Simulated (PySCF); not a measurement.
Run report: C6H4F2O, NMR shielding calculation

C6H4F2O (2,5-difluorophenol), SMILES Oc1cc(F)ccc1F, computed with GIAO PBE/pcSseg-1 NMR shielding, non-relativistic, gas phase (PySCF 2.14.0).

The geometry comes from this level: GFN2-xTB, MD frame at 6600 fs, 500 K. Figures and captions count atoms from 1; the log counts them from 0 in places.

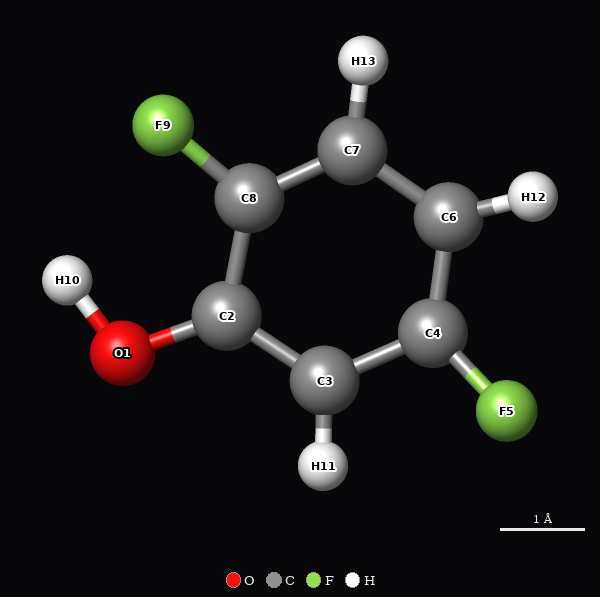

Figure 1. The structure as given in the input (ball-and-stick view, seen on its broad side; atoms are numbered from 1 in the order of the input).

**Input**
```
{"job": {"kind": "nmr", "xc": "PBE", "basis": "pcSseg-1", "pop": false}, "charge": 0, "multiplicity": 1}
O      7.782009    -0.782479     2.262546
C      6.848691    -1.476960     1.599271
C      6.588328    -1.446460     0.213601
C      5.696959    -2.339886    -0.417239
F      5.447466    -1.919892    -1.667535
C      4.869318    -3.192559     0.318413
C      4.900151    -3.067934     1.716642
C      5.860678    -2.282520     2.291859
F      5.723651    -2.187744     3.645740
H      7.679673    -1.025147     3.321612
H      7.131145    -0.862043    -0.418613
H      4.057969    -3.587348    -0.283973
H      4.220544    -3.679449     2.300620
```

The first line tells a small driver script what to run in PySCF; the rest is the geometry in Å.

Hardware: 1 CPU thread, shared host.

Run as:
```bash
OMP_NUM_THREADS=1 python <driver script> task.json out
```

**The program's output**
```
coarse grid: 12256 points
cycle   1  E = -505.0713212471  dE =  1.393e+00  |g| = 8.729e-01  |ddm| = 3.667e+00
cycle   2  E = -504.7276951626  dE =  3.436e-01  |g| = 1.619e+00  |ddm| = 2.182e+00
cycle   3  E = -505.1967699488  dE = -4.691e-01  |g| = 2.609e-01  |ddm| = 1.570e+00
cycle   4  E = -505.2108567751  dE = -1.409e-02  |g| = 8.767e-02  |ddm| = 3.062e-01
cycle   5  E = -505.2122015439  dE = -1.345e-03  |g| = 4.137e-02  |ddm| = 1.065e-01
cycle   6  E = -505.2126145204  dE = -4.130e-04  |g| = 1.060e-02  |ddm| = 4.810e-02
cycle   7  E = -505.2126348864  dE = -2.037e-05  |g| = 6.361e-03  |ddm| = 1.572e-02
cycle   8  E = -505.2126461018  dE = -1.122e-05  |g| = 9.921e-04  |ddm| = 6.352e-03
cycle   9  E = -505.2126462616  dE = -1.598e-07  |g| = 4.513e-04  |ddm| = 1.313e-03
final grid: 123152 points
cycle  10  E = -505.3154988569  dE = -2.485e-05  |g| = 1.918e-02  |ddm| = 4.774e-02
cycle  11  E = -505.3151947948  dE =  3.041e-04  |g| = 4.438e-02  |ddm| = 5.088e-02
cycle  12  E = -505.3155654007  dE = -3.706e-04  |g| = 4.025e-03  |ddm| = 3.866e-02
cycle  13  E = -505.3155693173  dE = -3.917e-06  |g| = 1.450e-03  |ddm| = 5.151e-03
cycle  14  E = -505.3155697436  dE = -4.263e-07  |g| = 4.569e-04  |ddm| = 1.693e-03
cycle  15  E = -505.3155697978  dE = -5.421e-08  |g| = 1.590e-04  |ddm| = 5.715e-04
cycle  16  E = -505.3155698042  dE = -6.326e-09  |g| = 2.844e-05  |ddm| = 1.681e-04
cycle  17  E = -505.3155698043  dE = -1.180e-10  |g| = 1.339e-05  |ddm| = 3.562e-05
```

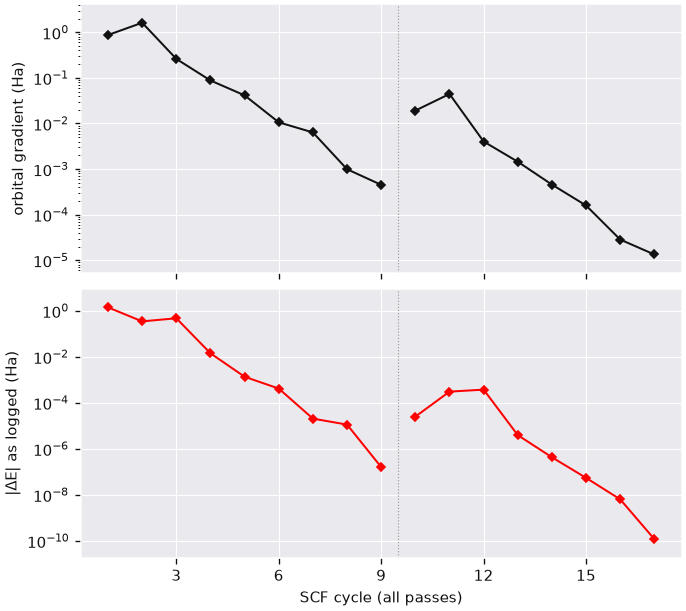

Figure 2. Convergence of the self-consistent field: orbital gradient and size of the energy change against the SCF cycle. The dotted line marks the change from a coarse to the final integration grid. The first 9 cycles use a coarse grid, the final grid takes over at cycle 10, and the field converges after 17 cycles in all.

```
converged SCF energy = -505.3155698043

GIAO shielding tensors (ppm)
atom      isotropic    diamagn.    paramagn.     s11        s22        s33       span
  0 O      172.177     376.996    -204.818    118.007    149.166    249.359    131.353
  1 C       25.929     272.773    -246.844    -29.846     -4.592    112.226    142.072
  2 C       69.070     259.351    -190.281      7.281     49.533    150.396    143.115
  3 C        5.926     260.334    -254.408    -86.349     30.031     74.097    160.446
  4 F      250.944     479.221    -228.277    192.495    236.889    323.447    130.953
  5 C       68.655     273.725    -205.070    -11.250     56.420    160.794    172.044
  6 C       63.955     258.037    -194.082    -21.233     53.246    159.852    181.085
  7 C       21.587     267.330    -245.744    -32.615     21.373     76.003    108.618
  8 F      305.055     475.774    -170.719    231.278    285.182    398.705    167.427
  9 H       23.400      22.133       1.267     15.263     25.642     29.294     14.031
 10 H       25.936      33.047      -7.111     22.988     24.991     29.829      6.841
 11 H       24.774      40.653     -15.878     21.755     24.998     27.571      5.817
 12 H       24.183      34.361     -10.178     20.852     24.683     27.014      6.161
```

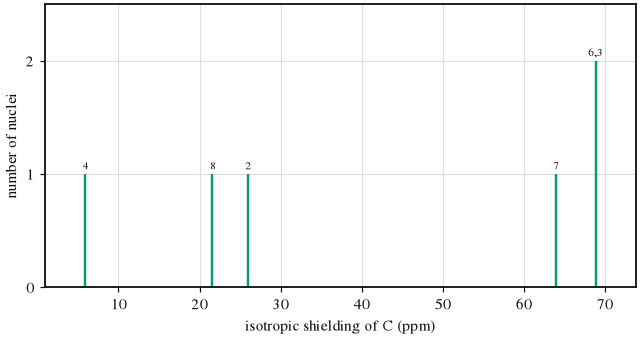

Figure 3. Isotropic shieldings of the carbon nuclei in this fixed geometry, labelled by atom number; shielding grows to the right, so chemical shift grows to the left. The least shielded is C4 (5.9 ppm), the most shielded C3 (69.1 ppm).

**Key numbers**

- outcome: converged
- total energy: −505.315570 hartree
- HOMO: −5.68 eV
- LUMO: −1.49 eV
- dipole moment: 1.52 D
- isotropic shielding, O: 172.2 ppm
- isotropic shielding, C: 5.9 to 69.1 ppm
- isotropic shielding, F: 250.9 to 305.1 ppm
- isotropic shielding, H: 23.4 to 25.9 ppm
- wall time: 29 s
- peak memory: 0.69 GiB

Hardware: one thread of AMD EPYC 7B13. The machine was shared with other jobs.
